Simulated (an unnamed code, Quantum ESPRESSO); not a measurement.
# CaF2, fluorite type, strained in the (001) plane: the gap on the mesh at a withheld member of a series

How the rows were computed: Quantum ESPRESSO 7.5, PBE, GBRV ultrasoft. The cubic cell is relaxed first; each member is held at its strain in the plane while the axis along [001] relaxes. pwcond (ikind = 0) gives the complex bands along [001] at three points across. Fixed occupations. The series steps biaxial strain in the plane.

```
biaxial strain in the plane  gap on the mesh (eV)
                       -4 %                 7.250
                       -3 %                 7.250
                       -2 %                 7.230
                       -1 %                 7.191
                        0 %                 7.137
                        1 %                 6.993
                        3 %                 6.687
                        4 %                 6.529
```

**Question.** What is the gap on the mesh at 2 %?

**Worked estimate.** The rows at 1 % and 3 % give a slope of (6.687 − (6.993))/(3 − (1)) = −0.153, so a straight line gives 6.840 eV. A parabola through these and the row at 0 % gives 6.843 eV.

What the calculation gave: 6.842 eV. The line misses by −0.002 and the parabola by +0.001 eV. Both misses are under 5 % of the step from the nearer row.

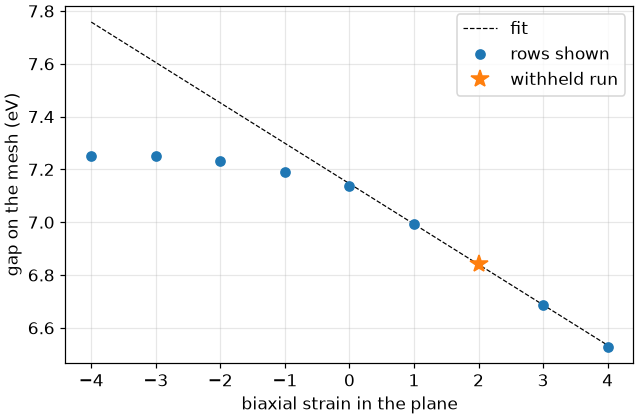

The rows shown, the fit and the withheld run.

Caveats: Atoms keep their symmetric sites, so polar or tilted distortions are left out; semilocal gaps and decay constants are too small; no spin-orbit coupling; three points across.

Measured cost of this study's runs, whether or not they are used above (PBE, CaF2, 6 atoms), all on 4 MPI ranks of Arm Neoverse V1, shared host:

| program | run | k-mesh | cutoff | runs | wall time |
| --- | --- | --- | --- | --- | --- |
| Quantum ESPRESSO's pw.x | cell relaxation | 6×6×6 | 50 Ry | 9 | 48 s to 1.8 min each |
| Quantum ESPRESSO's pw.x | SCF | 6×6×6 | 40 Ry | 9 | 12 to 14 s each |
| Quantum ESPRESSO's pwcond.x | complex bands | – | – | 9 | 3 to 3.8 min each |

Each time is that of one step. Some steps read the files of earlier runs, which need not all be listed here.

[Logs are printed without paths, hosts, clocks, repeated set-up lines and the standing remarks that a program may print on its own settings, such as how far it seeks lower states.]
